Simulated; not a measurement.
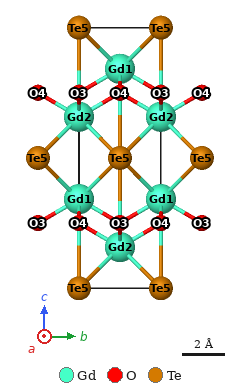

Starting structure of solid Gd2TeO2 (built on the La2O2Te type) (coarse preliminary run). The picture is a ball-and-stick view of the conventional cell (2 times the calculation's cell), seen along the a axis. Lengths and directions refer to the drawn axes.

Level of theory: DFT PBE+U, scalar-relativistic, plane waves, PAW.

The input:
```yaml
crystal:
  lattice:
    - [-1.9841232507, 1.9841232507, 6.3087414039]
    - [1.9841232507, -1.9841232507, 6.3087414039]
    - [1.9841232507, 1.9841232507, -6.3087414039]
  atoms:
    - { symbol: Gd, position: [0.342, 0.342, 0.0], spin: 7.55 }
    - { symbol: Gd, position: [0.658, 0.658, 0.0], spin: 7.55 }
    - { symbol: O, position: [0.75, 0.25, 0.5] }
    - { symbol: O, position: [0.25, 0.75, 0.5] }
    - { symbol: Te, position: [0.0, 0.0, 0.0] }
basis:
  ecutwfc: 420
  ecutrho_ratio: 4
kpoints:
  mp_grid: { grid: [8, 8, 8] }
hamiltonian:
  xc: pbe
  hubbard: { sites: [{ species: Gd, l: f, u_eff: 6.0 }] }
scf:
  occupations: { method: gaussian, width: 0.05 }
  lower_state_search: "off"
output:
  forces: true
  stress: true
  eigenvalues: true
  populations: true
magnetization:
  spin_polarized: true
relax:
  f_tol: 0.04
  max_steps: 40
  cell: { stress_tol: 0.4, fix: [volume] }
checkpoint:
  read: start.run
  write: ck
  compress: false
  write_wavefunctions: false
  write_every: 100000
```

Command:
```bash
dft run input.yaml --threads 4 --pin off --max-ram 8192MiB --backend cpu --events-out ev --progress --plain --runs-dir out
```

**Where does the relaxation end?**

After 1 accepted move (3 points after the start) the energy has fallen by 3.6 meV per atom. Largest force component: 0.6 eV/Å at the start, 0.00015 eV/Å at the end. Pressure: 0.21 GPa at the start and 1.34 GPa at the end. The line search rejected the trial step at point 1 of the run. The SCF was repeated once at an unchanged geometry on a basis and grid sized afresh for the cell, which shifted the energy by less than 0.05 meV per atom at most. The largest moves relative to the cell, 0.031 Å, are those of Gd1 and Gd2. Gd1 goes along −c. O and Te stay in place. The drawn cell changes at constant volume: a = b 3.968 → 3.973 Å (+0.1 %), c 12.617 → 12.587 Å (−0.2 %). Among the contacts that change: Gd1–Te5 4.315 → 4.274 Å, Gd1–Te5 (another image) 3.442 → 3.460 Å, Gd1–O3 2.299 → 2.284 Å. The space group stays I4/mmm (No. 139). Cost: 48 s on 4 threads of Arm Neoverse V1, on a shared host, peak memory 0.94 GiB.

The structure at the end:

```
CELL_PARAMETERS angstrom
-1.98655 1.98655 6.29331
1.98655 -1.98655 6.29331
1.98655 1.98655 -6.29331
ATOMIC_POSITIONS crystal
Gd 0.33953 0.33953 0.00000
Gd 0.66047 0.66047 0.00000
O 0.75000 0.25000 0.50000
O 0.25000 0.75000 0.50000
Te 0.00000 0.00000 0.00000
```
